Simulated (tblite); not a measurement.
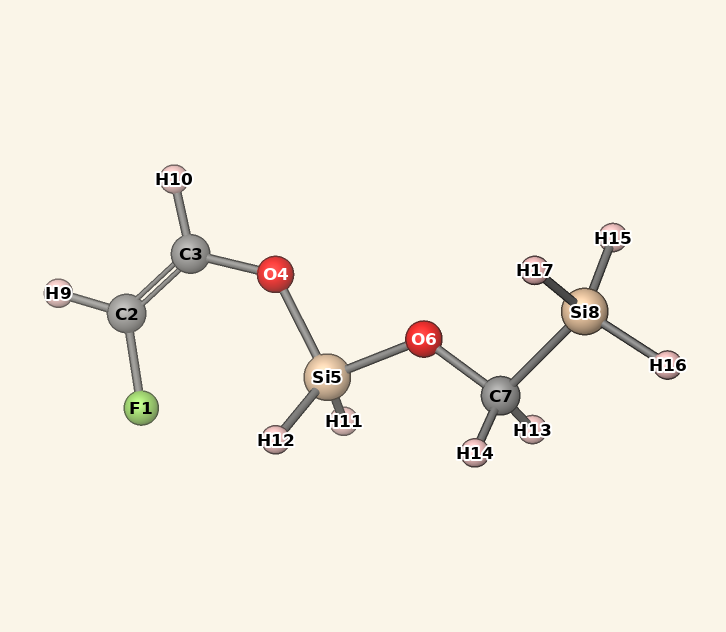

Atoms fade into the background with distance from the viewer. The geometry was computed by an optimisation with GFN2-xTB. A GFN2-xTB frequency run at this geometry shows a minimum.

Which atoms or bonds are stereogenic?

Double bonds: C2=C3.

Assign CIP descriptors.

C2=C3: Z.

Time and hardware: the GFN2-xTB harmonic vibrations run behind this needed 1.2 s of wall time on one thread of Arm Neoverse N1. Shared host.
